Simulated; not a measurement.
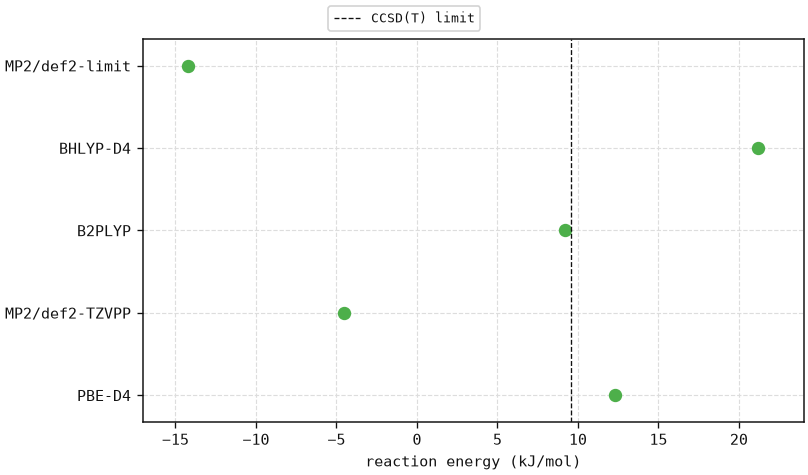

Electronic reaction energy of CH₃Cl₃OTi (C[O][Ti]([Cl])([Cl])[Cl]) + HI (I) → TiICl₃ ([Cl][Ti]([Cl])([Cl])[I]) + CH₄O (CO) (SMILES in brackets) at several levels (functionals in def2-TZVPP unless a basis is named), isolated molecules at PBE0-D4 triple-zeta geometries, minima by their frequencies, no zero-point or thermal terms. The line is frozen-core CCSD(T) at the basis limit (MP2 extrapolated from triple and quadruple zeta, plus CCSD(T) less MP2 in a smaller set). B2PLYP holds a correlation term that converges slowly with the basis, so part of the distance to the limit is basis error. No dispersion term is added to B2PLYP. The distance of MP2/def2-TZVPP to the limit includes basis error. Core potentials past Kr. The limit lies 9.7 kJ/mol from CCSD(T)/def2-TZVPP, so the line itself is uncertain by a part of that.

### Which level comes closest to the line (CCSD(T) limit), and which misses most?

Closest B2PLYP (9.2 kJ/mol), against 9.6 kJ/mol; farthest MP2/def2-limit (−14.2 kJ/mol).

### Give the values.

| level | kJ/mol | less CCSD(T) limit |
| --- | --- | --- |
| MP2/def2-limit | −14.2 | −23.8 |
| BHLYP-D4 | 21.2 | 11.6 |
| B2PLYP | 9.2 | −0.4 |
| MP2/def2-TZVPP | −4.5 | −14.1 |
| PBE-D4 | 12.3 | 2.7 |
| CCSD(T) limit | 9.6 | 0.0 |

Known limits of this run: no scalar relativity up to krypton; outer-core shells are correlated without core-valence functions, which makes the correlated values less sure; spin-orbit coupling is left out, and with I it can shift these values.
